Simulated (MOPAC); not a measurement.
# C2H3FNSi (SMILES C[Si](F)C#N) at MNDOD (COSMO thf)

Wanted: a short trajectory of C2H3FNSi. 

The results are computed with MOPAC 23.2.5.

3 further runs of the same task are left out: 1 that didn't finish, 2 set aside as unsound or not needed.

### Step 1. The molecule

C2H3FNSi has 8 atoms, charge 0, and is taken as a doublet. SMILES: `C[Si](F)C#N`. All atoms were displaced at random from a relaxed shape. The run starts from this shape.

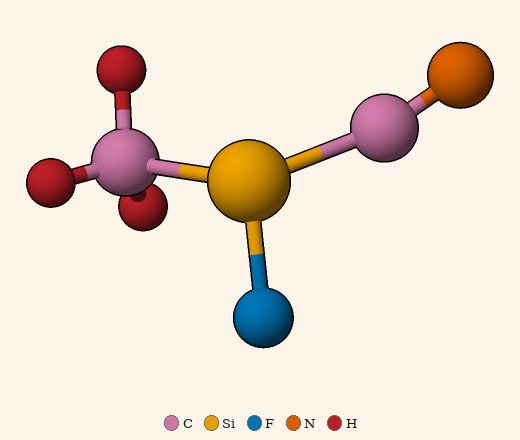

Viewed from a chosen angle; carbon pink, silicon amber, fluorine blue, nitrogen orange, hydrogen red.

### Step 2. Molecular dynamics at MNDOD (COSMO thf)

Input file c2h3fnsi.mop:

```
mndod t-priority=2 doublet eps=7.43 cycles=23 drc aux(precision=9) threads=1
C2H3FNSi

C     -0.737800 1    -0.746583 1     0.701368 1
Si     0.561347 1     0.585757 1     0.240689 1
F      2.041331 1    -0.111660 1     0.557126 1
C      0.682388 1     1.300366 1    -1.399095 1
N      0.567906 1     1.941415 1    -2.311849 1
H     -0.524877 1    -1.641819 1     0.119558 1
H     -0.815588 1    -0.930994 1     1.698292 1
H     -1.753978 1    -0.359634 1     0.348109 1
```

Command:

```console
mopac c2h3fnsi.mop
```

c2h3fnsi.out:

```text
MOPAC v23.2.5
MNDOD CALCULATION RESULTS

 *  MNDOD      - The MNDOD Hamiltonian to be used
 *  DOUBLET    - SPIN STATE DEFINED AS A DOUBLET
 *  EPS=7.43   - USE COSMO IMPLICIT SOLVATION MODEL
 *  DRC        - DYNAMIC REACTION COORDINATE CALCULATION
 *  THREADS=1  - MULTI-THREADING NOT USED
 *  CYCLES=    - DO A MAXIMUM OF 23 STEPS
 *  AUX        - OUTPUT AUXILIARY INFORMATION
 *  T-PRIOR    - TIME TAKES PRIORITY IN DRC
mndod t-priority=2 doublet eps=7.43 cycles=23 drc aux(precision=9) threads=1
 C2H3FNSi

   ATOM   CHEMICAL          X               Y               Z
  NUMBER   SYMBOL      (ANGSTROMS)     (ANGSTROMS)     (ANGSTROMS)

     1       C         -0.73780000  *  -0.74658300  *   0.70136800  *
     2      Si          0.56134700  *   0.58575700  *   0.24068900  *
     3       F          2.04133100  *  -0.11166000  *   0.55712600  *
     4       C          0.68238800  *   1.30036600  *  -1.39909500  *
     5       N          0.56790600  *   1.94141500  *  -2.31184900  *
     6       H         -0.52487700  *  -1.64181900  *   0.11955800  *
     7       H         -0.81558800  *  -0.93099400  *   1.69829200  *
     8       H         -1.75397800  *  -0.35963400  *   0.34810900  *

          CARTESIAN COORDINATES

    NO.       ATOM           X           Y           Z

     1         C         -0.7378     -0.7466      0.7014
     2        Si          0.5613      0.5858      0.2407
     3         F          2.0413     -0.1117      0.5571
     4         C          0.6824      1.3004     -1.3991
     5         N          0.5679      1.9414     -2.3118
     6         H         -0.5249     -1.6418      0.1196
     7         H         -0.8156     -0.9310      1.6983
     8         H         -1.7540     -0.3596      0.3481

           Empirical Formula: C2 H3 N Si F  =     8 atoms

      MOLECULAR POINT GROUP   :   C1

 DOUBLET STATE CALCULATION

          UHF CALCULATION, NO. OF ALPHA ELECTRONS =   14
                           NO. OF BETA  ELECTRONS =   13

 TIME PRIORITY, INTERVAL = 2.00 FEMTOSECONDS

 FEMTOSECONDS  POINT  POTENTIAL + KINETIC  =   TOTAL     ERROR    REF%   MOVEMENT
     0.000       1   -51.95350    0.00000   -51.95350   0.00000     1   %  0.0000
     2.000      18   -59.20759    7.25453   -51.95306   0.00044     2   %  0.1265
     4.000      18   -57.17612    5.42499   -51.75114   0.20239     3   %  0.3865
     6.000      52   -55.67221    3.72078   -51.95143   0.00210     4   %  0.4198
     8.000      63   -61.03318    9.08070   -51.95247   0.00106     5   %  0.3779
    10.000      82   -59.39856    7.44444   -51.95413  -0.00058     6   %  0.4462
    12.000     102   -61.41955    9.46546   -51.95410  -0.00054     7   %  0.5550
    14.000     118   -58.72264    6.76616   -51.95649  -0.00292     8   %  0.6952
    16.000     132   -58.76427    6.81097   -51.95330   0.00028     9   %  0.7837
    18.000     152   -62.05368   10.10163   -51.95205   0.00154    10   %  0.7874
    20.000     169   -56.51940    4.56088   -51.95851  -0.00491    11   %  0.8100
    22.000     180   -58.79394    6.83972   -51.95422  -0.00062    12   %  0.8131
    24.000     199   -62.48533   10.52804   -51.95728  -0.00366    13   %  0.8151
    26.000     218   -57.10888    5.15384   -51.95505  -0.00142    14   %  0.8390
    28.000     229   -59.97831    8.03070   -51.94761   0.00603    15   %  0.8230
    30.000     247   -61.77122    9.81272   -51.95850  -0.00485    16   %  0.8663
    32.000     265   -58.76905    6.81701   -51.95204   0.00162    17   %  1.0131
    34.000     282   -58.87650    6.89902   -51.97748  -0.02381    18   %  1.1323
    36.000     293   -55.86647    3.91161   -51.95486  -0.00118    19   %  1.2343
    38.000     309   -59.96011    8.00544   -51.95466  -0.00097    20   %  1.2444
    40.000     329   -58.42890    6.47491   -51.95399  -0.00029    21   %  1.2459
    42.000     343   -56.23321    4.28349   -51.94972   0.00399    22   %  1.2721
    44.000     362   -62.89797   10.94451   -51.95346   0.00026    23   %  1.2609

 *                    *
 * JOB ENDED NORMALLY *
 *                    *

 TOTAL JOB TIME:             2.20 SECONDS

 == MOPAC DONE ==
```

Run time: 2.5 s. Hardware: 1 thread of AMD EPYC 7R43 (Zen 3), shared host.

Step by step:

```
step  potential energy change (eV)
   0                        0.0000
   1                       -0.3146
   2                       -0.2265
   3                       -0.1613
   4                       -0.3937
   5                       -0.3228
   6                       -0.4105
   7                       -0.2935
   8                       -0.2953
   9                       -0.4380
  10                       -0.1980
  11                       -0.2966
  12                       -0.4567
  13                       -0.2236
  14                       -0.3480
  15                       -0.4257
  16                       -0.2955
  17                       -0.3002
  18                       -0.1697
  19                       -0.3472
  20                       -0.2808
  21                       -0.1856
  22                       -0.4746
```

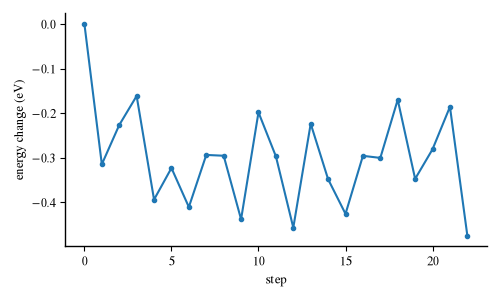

Energy along the run.
